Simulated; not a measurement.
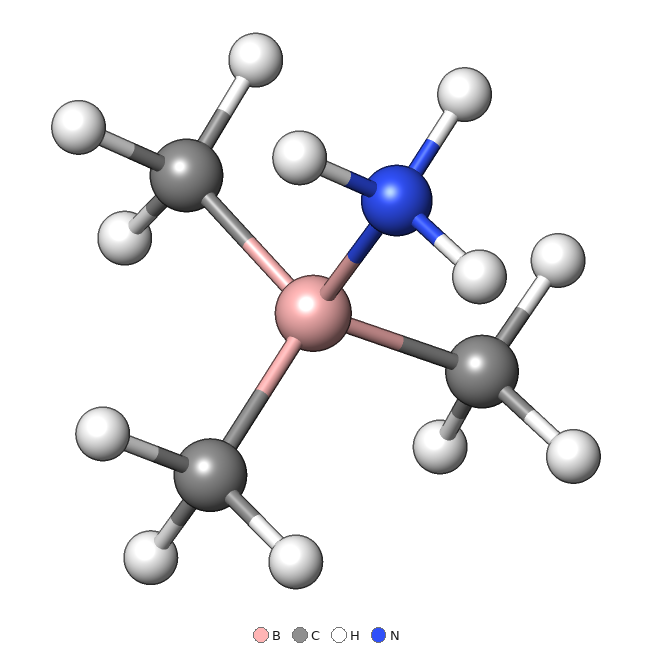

Sticks follow a distance rule. Harmonic vibrations computed with RKS PBE0-D4/def2-TZVP at a stationary point of the same level.

> Is this a minimum or a saddle point?

A minimum: no imaginary frequency, and the lowest mode lies at 170 cm⁻¹.

> How many vibrational modes are there, and where do they lie?

45 modes: 170, 198, 215, 215, 248, 248, 317, 317, 320, 543, 693, 719, 719, 787, 800, 800, 899, 899, 1022, 1152, 1152, 1298, 1318, 1319, 1334, 1457, 1457, 1461, 1477, 1477, 1481, 1653, 1653, 2996, 2997, 3003, 3051, 3056, 3056, 3091, 3091, 3096, 3468, 3586, 3586 cm⁻¹.

Run time: the PBE0-D4/def2-TZVP vibrational analysis behind this (17 atoms in its input) took 88 s on 8 threads of Intel Xeon 6975P-C. The host was shared, so the time is rough. The program was a development build.
